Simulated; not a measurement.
# CH5AlBF: molecular dynamics

Purpose: to follow the molecule's vibrations and see whether its bonds hold. The start is relaxed first. Runs: 127 steps of 0.25 fs at constant energy, with velocities drawn for 2000 K; 209 steps of 0.5 fs at constant energy, with velocities drawn for 500 K. SMILES of the start: [BH2][Al]([CH3])[F].

Method: UKS B3LYP/6-31G.

## Step 1: Starting point

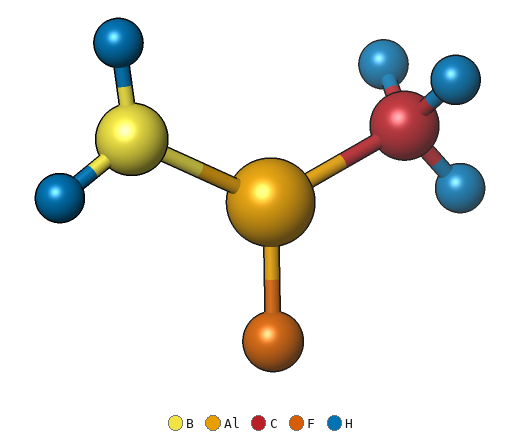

Start, viewed from a free direction; boron yellow, aluminium amber, carbon red, fluorine orange, hydrogen blue.

Structure file:

```xyz
9

B    -0.9370    1.6434   -0.9011
Al    0.0175   -0.1730   -0.5757
C     0.6609   -1.0481    1.0995
F     0.3129   -1.0846   -1.9383
H    -1.2544    2.0012   -1.9766
H    -1.2026    2.3933   -0.0360
H    -0.1346   -1.2551    1.8231
H     1.1261   -2.0123    0.8616
H     1.4111   -0.4647    1.6435
```

## Step 2: Preparing the start

input.yaml

```yaml
crystal:
  periodic: [false, false, false]
  atoms:
    - { symbol: B, position_ang: [-0.93696, 1.64339, -0.90109] }
    - { symbol: Al, position_ang: [0.01752, -0.17302, -0.57573] }
    - { symbol: C, position_ang: [0.66088, -1.04814, 1.09945] }
    - { symbol: F, position_ang: [0.31291, -1.08459, -1.93825] }
    - { symbol: H, position_ang: [-1.25441, 2.00124, -1.97657] }
    - { symbol: H, position_ang: [-1.20258, 2.39332, -0.03597] }
    - { symbol: H, position_ang: [-0.13463, -1.25515, 1.82313] }
    - { symbol: H, position_ang: [1.12612, -2.01231, 0.86155] }
    - { symbol: H, position_ang: [1.41114, -0.46475, 1.64349] }
magnetization:
  spin_polarized: true
basis:
  gaussian: { orbitals: "6-31G" }
hamiltonian:
  xc: b3lyp
relax:
  f_tol: 0.02
  max_steps: 40
```

The run is started by

```console
> dft run input.yaml --threads 1 --pin off --max-ram 2048MiB --backend cpu --events-out ev --progress --plain --runs-dir out
```

Log, shortened:

```text
Warning: RAYON_NUM_THREADS=1 ignored (pool sized by the plan → 1); use --threads N
[...]
Functional definition: B3LYP
[...]
681 factors; integrals over basis functions are off by at most 2.1e-4 eV
[...]
mean field -11108.35524950 eV, -408.2245259057 hartree, gradient 2.1e-5 eV, S^2 0.000000; 0 other end points of the search recorded, 0 dependent functions left out
[...]
reference -11108.35551642 eV, -408.2245357147 hartree; 19, 19 occupied and 31, 31 virtual orbitals, 681 factors
relax step   1: F+E_penalty+E_count = -11108.35524950 eV  Δ(F+E_penalty+E_count) = +0.000e0 eV  max|allowed force component| = 1.882e0 eV/Å  Δτ_max = 0.0000 Å  (25 SCF iters, accepted)
[...]
relax step   3: F+E_penalty+E_count = -11108.47339855 eV  Δ(F+E_penalty+E_count) = -2.187e-2 eV  max|allowed force component| = 7.502e-2 eV/Å  Δτ_max = 0.0508 Å  (25 SCF iters, accepted)
[...]
relax step   4: F+E_penalty+E_count = -11108.47382191 eV  Δ(F+E_penalty+E_count) = -4.234e-4 eV  max|allowed force component| = 1.550e-2 eV/Å  Δτ_max = 0.0161 Å  (24 SCF iters, accepted)
681 factors; integrals over basis functions are off by at most 2.2e-4 eV
[...]
mean field -11108.47382191 eV, -408.2288833612 hartree, gradient 2.1e-5 eV, S^2 0.000000; 1 other end points of the search recorded, 0 dependent functions left out
[...]
reference -11108.47409221 eV, -408.2288932945 hartree; 19, 19 occupied and 31, 31 virtual orbitals, 681 factors
Total energy: -11108.47409221 eV, -408.2288932945 hartree
Atom 0 at    -0.942149     1.662576    -0.879592 Å, force    -0.015109    -0.009127    -0.011750 eV/Å
Atom 1 at     0.047352    -0.234906    -0.585497 Å, force     0.015501    -0.007458    -0.001347 eV/Å
Atom 2 at     0.664578    -1.057559     1.095730 Å, force    -0.002241    -0.002659     0.004430 eV/Å
Atom 3 at     0.341640    -1.155036    -2.017653 Å, force    -0.005616     0.008726     0.001483 eV/Å
Atom 4 at    -1.275565     2.033487    -1.967248 Å, force     0.002151     0.005670     0.002367 eV/Å
Atom 5 at    -1.191631     2.396350     0.033563 Å, force     0.009565    -0.003110     0.003410 eV/Å
Atom 6 at    -0.174737    -1.208287     1.788855 Å, force     0.001837     0.000377     0.002760 eV/Å
Atom 7 at     1.142079    -2.029085     0.925174 Å, force    -0.004306     0.007157    -0.002470 eV/Å
Atom 8 at     1.388424    -0.407551     1.606679 Å, force    -0.001782     0.000425     0.001118 eV/Å
Dipole moment:    -0.089370     0.277816     0.432662 e Å
```

Wall time 35 s (1 thread of AMD EPYC (Zen 3), shared host); peak memory 0.17 GiB.

Relaxation path:

| step | energy from step 1 (eV) | largest force component (eV/Å) |
| --- | --- | --- |
| 1 | 0.0000 | 1.8819 |
| 2 | -0.0963 | 0.9084 |
| 3 | -0.1181 | 0.0750 |
| 4 | -0.1186 | 0.0155 |

Step 1 is the start.

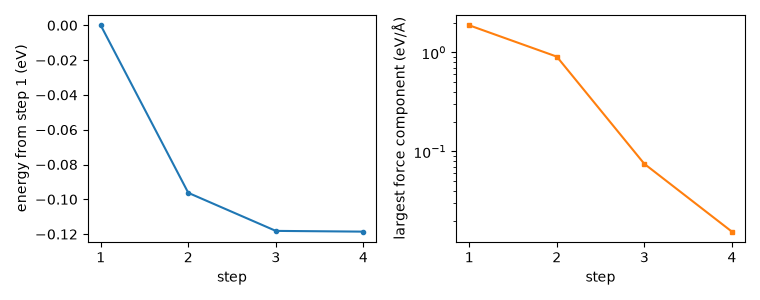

How energy and force went from step to step.

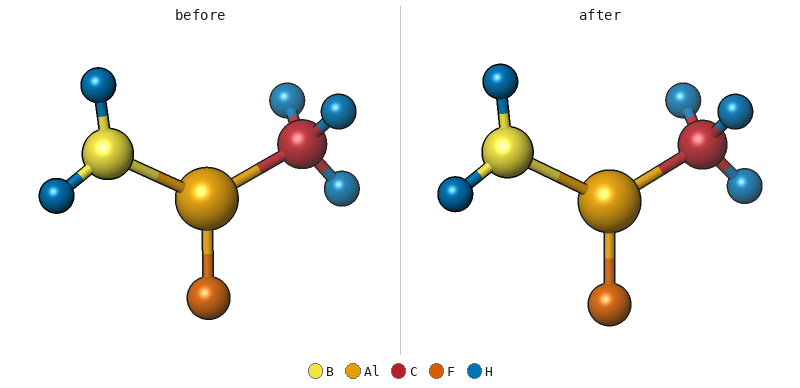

The structure before (left) and after (right), drawn at the same scale.

After: Bond lengths: B1–Al2 2.160 Å, Al2–C3 1.971 Å, Al2–F4 1.728 Å, B1–H5 1.197 Å, B1–H6 1.198 Å, C3–H7 1.099 Å, C3–H8 1.096 Å, C3–H9 1.099 Å. Angles: B1–Al2–C3 128.8°, B1–Al2–F4 115.7°, C3–Al2–F4 115.6°, Al2–B1–H5 121.6°, Al2–B1–H6 122.0°, H5–B1–H6 116.4°, Al2–C3–H7 110.9°, Al2–C3–H8 111.9°, Al2–C3–H9 110.9°, H7–C3–H8 108.0°, H7–C3–H9 106.9°, H8–C3–H9 108.0°.

## Step 3: Run 1

127 steps of 0.25 fs at constant energy, with velocities drawn for 2000 K, from the relaxed start.

input.yaml

```yaml
crystal:
  periodic: [false, false, false]
  atoms:
    - { symbol: B, position_ang: [-0.942149, 1.662576, -0.879592] }
    - { symbol: Al, position_ang: [0.047352, -0.234906, -0.585497] }
    - { symbol: C, position_ang: [0.664578, -1.057559, 1.09573] }
    - { symbol: F, position_ang: [0.34164, -1.155036, -2.017653] }
    - { symbol: H, position_ang: [-1.275565, 2.033487, -1.967248] }
    - { symbol: H, position_ang: [-1.191631, 2.39635, 0.033563] }
    - { symbol: H, position_ang: [-0.174737, -1.208287, 1.788855] }
    - { symbol: H, position_ang: [1.142079, -2.029085, 0.925174] }
    - { symbol: H, position_ang: [1.388424, -0.407551, 1.606679] }
magnetization:
  spin_polarized: true
basis:
  gaussian: { orbitals: "6-31G" }
hamiltonian:
  xc: b3lyp
md:
  timestep: 0.25
  n_steps: 127
  ensemble: nve
  temperature: 2000.0
  initial_velocities: maxwell_boltzmann
  seed: 125380
```

The run is started by

```console
> dft run input.yaml --threads 1 --pin off --max-ram 2048MiB --backend cpu --events-out ev --progress --plain --runs-dir out
```

Log, shortened:

```text
Warning: RAYON_NUM_THREADS=1 ignored (pool sized by the plan → 1); use --threads N
[...]
[... 1 set-up line as earlier in the session ...]
[...]
680 factors; integrals over basis functions are off by at most 2.2e-4 eV
[...]
mean field -11108.47382215 eV, -408.2288833702 hartree, gradient 2.9e-5 eV, S^2 0.000000; 0 other end points of the search recorded, 0 dependent functions left out
[...]
reference -11108.47409231 eV, -408.2288932982 hartree; 19, 19 occupied and 31, 31 virtual orbitals, 680 factors
md step     0: t =     0.00 fs  T =  2000.0 K  F+E_penalty+E_count = -11108.47382215 eV  E_kin = 1.809640 eV  conserved = -11106.66418217 eV  (25 SCF iters)
[...]
md step    16: t =     4.00 fs  T =  1164.4 K  F+E_penalty+E_count = -11107.71680128 eV  E_kin = 1.053604 eV  conserved = -11106.66319767 eV  (25 SCF iters)
[...]
md step    32: t =     8.00 fs  T =   833.8 K  F+E_penalty+E_count = -11107.41789378 eV  E_kin = 0.754403 eV  conserved = -11106.66349040 eV  (26 SCF iters)
[...]
md step    48: t =    12.00 fs  T =   688.8 K  F+E_penalty+E_count = -11107.28667421 eV  E_kin = 0.623251 eV  conserved = -11106.66342326 eV  (25 SCF iters)
[...]
md step    62: t =    15.50 fs  T =   594.0 K  F+E_penalty+E_count = -11107.20078135 eV  E_kin = 0.537486 eV  conserved = -11106.66329569 eV  (26 SCF iters)
md step    63: t =    15.75 fs  T =   584.9 K  F+E_penalty+E_count = -11107.19251473 eV  E_kin = 0.529269 eV  conserved = -11106.66324567 eV  (27 SCF iters)
```

## Step 4: More of the same log: dynamics from the start

The log, continued, shortened:

```text
md step    64: t =    16.00 fs  T =   579.5 K  F+E_penalty+E_count = -11107.18757675 eV  E_kin = 0.524376 eV  conserved = -11106.66320105 eV  (26 SCF iters)
[...]
md step    80: t =    20.00 fs  T =  1308.4 K  F+E_penalty+E_count = -11107.84763078 eV  E_kin = 1.183882 eV  conserved = -11106.66374905 eV  (27 SCF iters)
[...]
md step    96: t =    24.00 fs  T =  1280.8 K  F+E_penalty+E_count = -11107.82210061 eV  E_kin = 1.158863 eV  conserved = -11106.66323728 eV  (26 SCF iters)
[...]
md step   112: t =    28.00 fs  T =   938.0 K  F+E_penalty+E_count = -11107.51217630 eV  E_kin = 0.848697 eV  conserved = -11106.66347940 eV  (28 SCF iters)
[...]
md step   126: t =    31.50 fs  T =   972.6 K  F+E_penalty+E_count = -11107.54356812 eV  E_kin = 0.880073 eV  conserved = -11106.66349548 eV  (26 SCF iters)
[...]
Total energy: -11107.57742954 eV, -408.1959415492 hartree
Atom 0 at    -0.825308     1.680885    -0.870746 Å, force    -1.965069    -0.021314     1.640368 eV/Å
Atom 1 at     0.006016    -0.351365    -0.628408 Å, force    -0.184275     0.818199     1.725522 eV/Å
Atom 2 at     0.649288    -1.002289     1.251841 Å, force    -1.792516     0.398255    -0.654609 eV/Å
Atom 3 at     0.357082    -1.066971    -2.107142 Å, force     0.345232    -0.824464    -0.871052 eV/Å
Atom 4 at    -1.873735     1.713649    -1.555944 Å, force     1.138150     0.214784     0.117600 eV/Å
Atom 5 at    -0.877037     2.579236     0.048418 Å, force     0.643642    -0.886213    -1.411870 eV/Å
Atom 6 at     0.004267    -0.826404     2.138364 Å, force    -0.258970    -0.056182    -0.701238 eV/Å
Atom 7 at     1.122725    -1.964168     1.420932 Å, force     0.528087     0.075778    -0.451115 eV/Å
Atom 8 at     1.256946    -0.114830     1.215490 Å, force     1.545718     0.281157     0.606394 eV/Å
Dipole moment:    -0.032307     0.153678     0.392099 e Å
```

Wall time 15 min (1 thread of AMD EPYC (Zen 3), shared host); peak memory 0.15 GiB.

## Step 5: Frames and traces

The trajectory, every 7 steps (energies from step 0):

| time (fs) | T (K) | potential energy change (meV/atom) | total energy change (meV/atom) |
| --- | --- | --- | --- |
| 0.0 | 2000 | 0.0 | 0.00 |
| 1.8 | 1731 | 27.1 | 0.06 |
| 3.5 | 1270 | 73.5 | 0.11 |
| 5.2 | 979 | 102.8 | 0.11 |
| 7.0 | 868 | 113.9 | 0.09 |
| 8.8 | 804 | 120.3 | 0.07 |
| 10.5 | 715 | 129.3 | 0.09 |
| 12.2 | 691 | 131.7 | 0.08 |
| 14.0 | 675 | 133.3 | 0.06 |
| 15.8 | 585 | 142.4 | 0.10 |
| 17.5 | 662 | 134.6 | 0.13 |
| 19.2 | 1075 | 93.1 | 0.10 |
| 21.0 | 1540 | 46.2 | 0.00 |
| 22.8 | 1489 | 51.4 | 0.05 |
| 24.5 | 1220 | 78.5 | 0.11 |
| 26.2 | 1106 | 90.0 | 0.06 |
| 28.0 | 938 | 106.8 | 0.08 |
| 29.8 | 803 | 120.5 | 0.13 |
| 31.5 | 973 | 103.4 | 0.08 |
| 31.8 | 1010 | 99.6 | 0.07 |

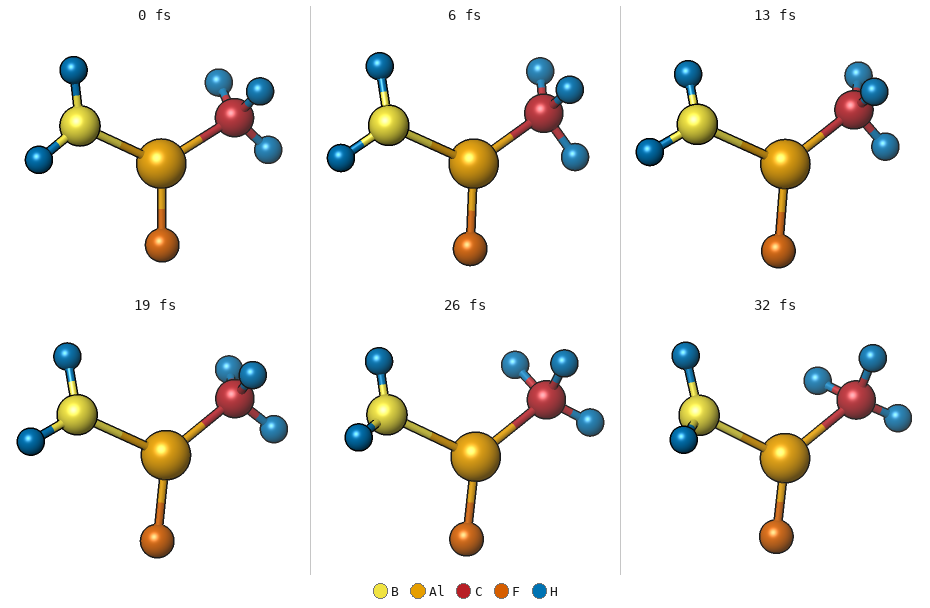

The system at six times, viewed from a free direction. Sticks join atoms within a bonding distance in each frame.

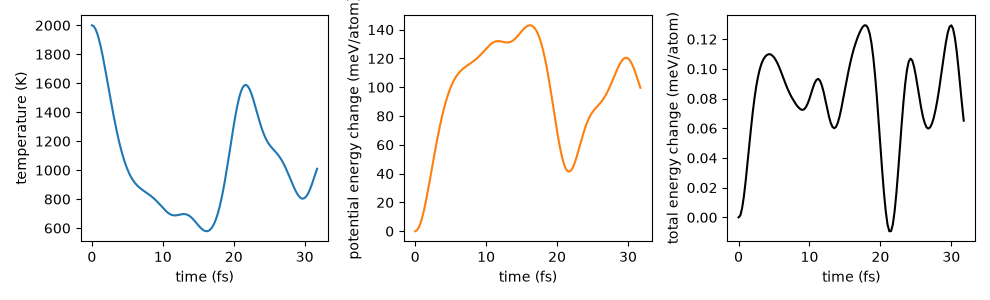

Traces against time; each panel has its own scale.

## Step 6: Positions and forces

Positions (Å) and forces (eV/Å):

```xyz
9
time_fs=4.0 T=1164 dE=0.7570
B    -0.994    1.678   -0.886    1.171    1.374    0.138
Al    0.044   -0.263   -0.569   -0.353    0.528   -0.778
C     0.698   -1.022    1.143   -0.703    0.472    0.426
F     0.349   -1.158   -2.076   -0.109    0.413    1.139
H    -1.171    2.156   -2.053   -0.196   -0.548    1.502
H    -0.938    2.507    0.128   -0.515   -1.175   -1.576
H    -0.152   -1.192    1.808   -0.751   -0.021   -0.105
H     0.930   -2.034    0.780    1.246    0.061    0.819
H     1.334   -0.417    1.871    0.210   -1.103   -1.566
9
time_fs=8.0 T=834 dE=1.0559
B    -1.029    1.708   -0.889    2.276   -0.614    0.636
Al    0.038   -0.289   -0.556   -0.436    0.876   -1.282
C     0.720   -0.983    1.192   -3.061   -2.214   -1.455
F     0.355   -1.159   -2.125   -0.177    0.626    1.852
H    -1.101    2.210   -1.952   -0.746    0.034   -0.428
H    -0.758    2.465    0.020   -0.758   -0.103   -0.035
H    -0.217   -1.174    1.803    0.267    0.273   -0.645
H     0.895   -2.025    0.759    1.030    0.798    1.334
H     1.331   -0.557    1.945    1.605    0.325    0.024
9
time_fs=12.0 T=689 dE=1.1871
B    -1.034    1.729   -0.887    1.855   -2.275   -0.556
Al    0.031   -0.310   -0.550   -0.155    0.931   -1.671
C     0.710   -0.966    1.228   -0.099   -0.126   -0.305
F     0.360   -1.154   -2.159   -0.233    0.709    2.174
H    -1.141    2.266   -1.907   -0.904    0.107   -1.022
H    -0.675    2.424   -0.073   -0.095    1.289    1.850
H    -0.259   -1.120    1.724    0.102    0.136    0.539
H     1.013   -1.942    0.911    0.406   -1.361   -0.068
H     1.505   -0.675    1.966   -0.875    0.590   -0.942
9
time_fs=16.0 T=580 dE=1.2862
B    -1.012    1.725   -0.889    1.713    0.841   -0.129
Al    0.022   -0.325   -0.554    0.319    0.649   -1.662
C     0.698   -0.957    1.256    1.670   -2.123   -1.517
F     0.362   -1.143   -2.176   -0.287    0.704    2.198
H    -1.305    2.320   -1.974   -0.130   -1.002    1.299
H    -0.637    2.518    0.036   -0.859   -0.796   -0.842
H    -0.284   -1.048    1.719    0.239   -0.140    1.062
H     1.168   -1.988    1.078   -1.456    0.379   -0.224
H     1.585   -0.690    1.878   -1.210    1.489   -0.185
9
time_fs=19.8 T=1232 dE=0.6954
B    -0.970    1.728   -0.893    0.737    0.501    0.563
Al    0.016   -0.337   -0.567    0.420    0.548   -1.268
C     0.700   -0.971    1.266   -0.899   -1.994   -1.321
F     0.363   -1.128   -2.176   -0.266    0.539    1.932
H    -1.483    2.250   -1.895    0.251   -0.687    0.790
H    -0.703    2.527    0.060   -0.460   -0.795   -0.988
H    -0.265   -0.995    1.844    1.070   -0.018    0.091
H     1.145   -2.010    1.205   -1.026    0.486   -0.181
H     1.519   -0.505    1.770    0.173    1.419    0.382
9
time_fs=23.8 T=1318 dE=0.6177
B    -0.914    1.734   -0.890    0.102   -2.320   -0.086
Al    0.011   -0.345   -0.587    0.349    0.647   -0.492
C     0.695   -1.002    1.262   -0.583    3.239    0.023
F     0.362   -1.108   -2.161   -0.150    0.198    1.313
H    -1.653    2.083   -1.718   -0.302    0.025   -0.908
H    -0.832    2.452   -0.020    0.473    1.292    1.417
H    -0.121   -0.940    1.999   -0.327    0.118   -0.215
H     1.005   -2.006    1.315    1.241   -1.231   -0.058
H     1.423   -0.163    1.672   -0.804   -1.967   -0.995
9
time_fs=27.8 T=967 dE=0.9350
B    -0.859    1.714   -0.886   -1.677   -0.723    0.860
Al    0.008   -0.350   -0.609    0.150    0.690    0.554
C     0.682   -1.004    1.257   -1.528    0.008   -0.023
F     0.359   -1.086   -2.135    0.054   -0.272    0.347
H    -1.834    1.904   -1.633    1.056   -0.128    0.053
H    -0.903    2.512    0.037    0.641   -0.068   -0.478
H    -0.009   -0.874    2.118   -0.712   -0.163   -0.674
H     1.005   -2.090    1.405    0.724    1.852   -0.532
H     1.248   -0.061    1.454    1.292   -1.197   -0.107
9
time_fs=31.8 T=1010 dE=0.8967
B    -0.825    1.681   -0.871   -1.965   -0.021    1.640
Al    0.006   -0.351   -0.628   -0.184    0.818    1.726
C     0.649   -1.002    1.252   -1.792    0.398   -0.655
F     0.357   -1.067   -2.107    0.345   -0.825   -0.871
H    -1.874    1.714   -1.556    1.138    0.215    0.118
H    -0.877    2.579    0.048    0.644   -0.886   -1.412
H     0.004   -0.826    2.138   -0.259   -0.056   -0.701
H     1.123   -1.964    1.421    0.528    0.076   -0.451
H     1.257   -0.115    1.216    1.546    0.281    0.606
```

On run 1: The temperature starts at 2000 K and averages 1067 K in the second half, where it ranges from 579 to 1588 K. About half is expected from a start at a minimum: kinetic energy passes into potential energy until both shares match. The total energy strays from its start by at most 0.13 meV/atom, 0.1 % of the mean kinetic energy, so a step of 0.25 fs is short enough over this time. No bond forms or breaks.

## Step 7: Run 2

209 steps of 0.5 fs at constant energy, with velocities drawn for 500 K, starting from the last frame of an earlier run, with new velocities. H is given a mass of 10 u.

input.yaml

```yaml
crystal:
  periodic: [false, false, false]
  atoms:
    - { symbol: B, position_ang: [-0.825308, 1.680885, -0.870746] }
    - { symbol: Al, position_ang: [0.006016, -0.351365, -0.628408] }
    - { symbol: C, position_ang: [0.649288, -1.002289, 1.251841] }
    - { symbol: F, position_ang: [0.357082, -1.066971, -2.107142] }
    - { symbol: H, position_ang: [-1.873735, 1.713649, -1.555944] }
    - { symbol: H, position_ang: [-0.877037, 2.579236, 0.048418] }
    - { symbol: H, position_ang: [0.004267, -0.826404, 2.138364] }
    - { symbol: H, position_ang: [1.122725, -1.964168, 1.420932] }
    - { symbol: H, position_ang: [1.256946, -0.11483, 1.21549] }
magnetization:
  spin_polarized: true
basis:
  gaussian: { orbitals: "6-31G" }
hamiltonian:
  xc: b3lyp
md:
  timestep: 0.5
  n_steps: 209
  ensemble: nve
  temperature: 500.0
  initial_velocities: maxwell_boltzmann
  seed: 976851
  masses: [{ species: H, mass: 10.0 }]
```

The run is started by

```console
> dft run input.yaml --threads 1 --pin off --max-ram 2048MiB --backend cpu --events-out ev --progress --plain --runs-dir out
```

Log, shortened:

```text
Warning: RAYON_NUM_THREADS=1 ignored (pool sized by the plan → 1); use --threads N
[...]
[... 1 set-up line as earlier in the session ...]
[...]
681 factors; integrals over basis functions are off by at most 2.6e-4 eV
[...]
mean field -11107.57715612 eV, -408.1959315010 hartree, gradient 2.8e-5 eV, S^2 0.000000; 0 other end points of the search recorded, 0 dependent functions left out
[...]
reference -11107.57742317 eV, -408.1959413151 hartree; 19, 19 occupied and 31, 31 virtual orbitals, 681 factors
md step     0: t =     0.00 fs  T =   500.0 K  F+E_penalty+E_count = -11107.57715612 eV  E_kin = 0.452410 eV  conserved = -11107.12474612 eV  (25 SCF iters)
[...]
md step    25: t =    12.50 fs  T =   455.4 K  F+E_penalty+E_count = -11107.53694284 eV  E_kin = 0.412092 eV  conserved = -11107.12485108 eV  (25 SCF iters)
[...]
md step    50: t =    25.00 fs  T =   948.6 K  F+E_penalty+E_count = -11107.98329688 eV  E_kin = 0.858267 eV  conserved = -11107.12502986 eV  (25 SCF iters)
[...]
md step    75: t =    37.50 fs  T =   980.5 K  F+E_penalty+E_count = -11108.01214835 eV  E_kin = 0.887180 eV  conserved = -11107.12496855 eV  (25 SCF iters)
[...]
md step   100: t =    50.00 fs  T =   890.1 K  F+E_penalty+E_count = -11107.93029584 eV  E_kin = 0.805372 eV  conserved = -11107.12492423 eV  (25 SCF iters)
md step   101: t =    50.50 fs  T =   903.5 K  F+E_penalty+E_count = -11107.94243073 eV  E_kin = 0.817469 eV  conserved = -11107.12496176 eV  (25 SCF iters)
md step   102: t =    51.00 fs  T =   916.3 K  F+E_penalty+E_count = -11107.95405842 eV  E_kin = 0.829060 eV  conserved = -11107.12499868 eV  (25 SCF iters)
```

## Step 8: More of the same log: dynamics from the last frame of an earlier run

Output, continued, shortened:

```text
md step   103: t =    51.50 fs  T =   927.9 K  F+E_penalty+E_count = -11107.96457616 eV  E_kin = 0.839543 eV  conserved = -11107.12503315 eV  (25 SCF iters)
[...]
md step   129: t =    64.50 fs  T =   666.7 K  F+E_penalty+E_count = -11107.72798911 eV  E_kin = 0.603259 eV  conserved = -11107.12473060 eV  (25 SCF iters)
[...]
md step   155: t =    77.50 fs  T =   681.2 K  F+E_penalty+E_count = -11107.74092945 eV  E_kin = 0.616336 eV  conserved = -11107.12459386 eV  (25 SCF iters)
[...]
md step   181: t =    90.50 fs  T =   953.3 K  F+E_penalty+E_count = -11107.98748485 eV  E_kin = 0.862555 eV  conserved = -11107.12493012 eV  (25 SCF iters)
[...]
md step   207: t =   103.50 fs  T =   707.8 K  F+E_penalty+E_count = -11107.76544860 eV  E_kin = 0.640473 eV  conserved = -11107.12497531 eV  (25 SCF iters)
[...]
Total energy: -11107.75265894 eV, -408.2023811110 hartree
Atom 0 at    -1.132040     1.826632    -0.957382 Å, force     0.401017    -1.345072    -0.743251 eV/Å
Atom 1 at     0.106783    -0.106002    -0.508774 Å, force    -1.593258    -1.313666    -1.049951 eV/Å
Atom 2 at     0.691463    -0.968986     1.198491 Å, force    -0.244603    -0.599532    -0.105388 eV/Å
Atom 3 at     0.204910    -1.470840    -1.714155 Å, force     0.004420     1.583803     0.846936 eV/Å
Atom 4 at    -2.093245     2.067341    -1.696287 Å, force     0.694619    -0.411964     0.671925 eV/Å
Atom 5 at    -0.607028     2.674866    -0.360583 Å, force     0.025522     1.008255     0.412731 eV/Å
Atom 6 at    -0.081737    -1.719241     1.678818 Å, force     1.647277     1.531742    -0.972818 eV/Å
Atom 7 at     1.606681    -1.480152     0.835587 Å, force    -0.470488    -0.599945     0.273396 eV/Å
Atom 8 at     1.106633    -0.247625     1.898055 Å, force    -0.464506     0.146378     0.666421 eV/Å
Dipole moment:     0.061996     0.558068     0.354475 e Å
```

It took 25 min on 1 thread of AMD EPYC (Zen 3), shared host; peak memory 0.15 GiB.

(Continued in part 2 of 2.)
